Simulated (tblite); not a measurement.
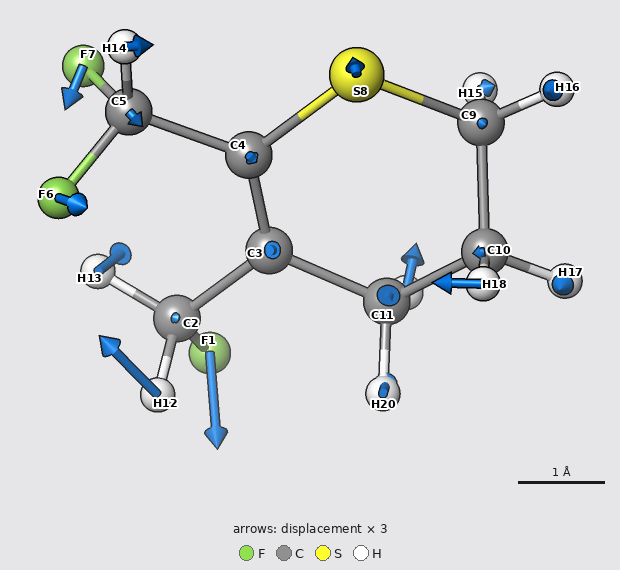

A relaxation of C7H9F3S. The starting structure is drawn; blue arrows show the displacements, magnified 3 times. The two geometries are superimposed by the best rigid fit.

The picture is a ball-and-stick view, seen at a tilt.

Theory: GFN2-xTB geometry optimisation, gas phase (tblite 0.8.0). 

Q: What did the optimiser do to the structure, and how much energy did it gain?

A: After 76 geometry steps the energy has fallen by 0.129 eV. The atom that moves furthest after the best rigid fit is an F atom (0.44 Å). By element the largest moves are F 0.44 Å, H 0.37 Å, C 0.14 Å, S 0.09 Å. Among the contacts that change: C–C 1.527 → 1.501 Å, C–F 1.351 → 1.372 Å, C–S 1.805 → 1.820 Å, C–S 1.749 → 1.762 Å. Among the angles between lasting bonds that change: S–C–H 108.7° → 105.3°, C–C–S 114.4° → 111.1°, C–C–C 111.6° → 114.8°. Groups turn about C–C by about 20°.

Timing: the GFN2-xTB geometry optimisation behind this (20 atoms in its input) took 1.8 s on one thread of Intel Xeon at 2.5 GHz, with a peak memory of 0.18 GiB. The host was shared, so the time is rough.
